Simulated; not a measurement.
# Atoms in In₃GaN₄

In₃GaN₄, monoclinic, space group Pm (No. 6), a = 5.536 Å, b = 3.404 Å, c = 5.931 Å and β = 90.1°. The picture shows the structure after relaxing cell and atoms with LDA.

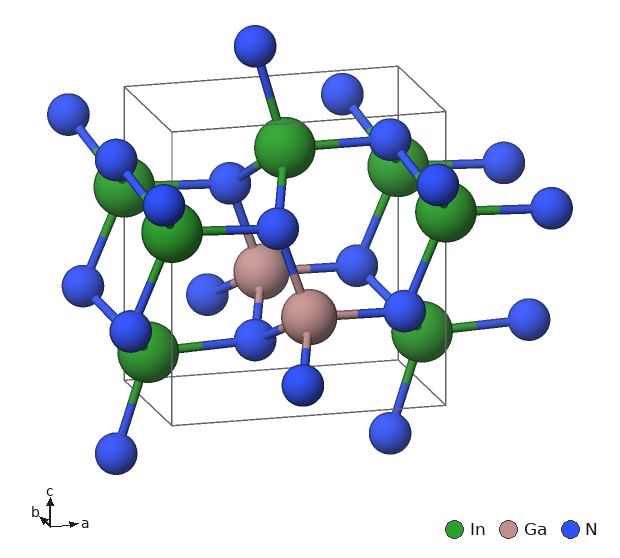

Thin lines mark the conventional cell. Atoms beyond the cell are drawn where they complete the neighbours of those inside.

## Questions

1. How many N atoms surround each In, and how are they arranged?
2. By how many N atoms is Ga surrounded, and in which shape?

## Answers

1. Four N, at the corners of a tetrahedron, 2.10–2.18 Å away.
2. Four N, at the corners of a tetrahedron, 1.93–2.01 Å away.

This arrangement was built for the calculation; it isn't taken from a measured crystal.

Cost of the run (cell relaxation, LDA, In3GaN4, 8 atoms, k-mesh 8×5×5, cutoff 420 eV): 16 s of wall time on 4 threads of Arm Neoverse V2, shared host.
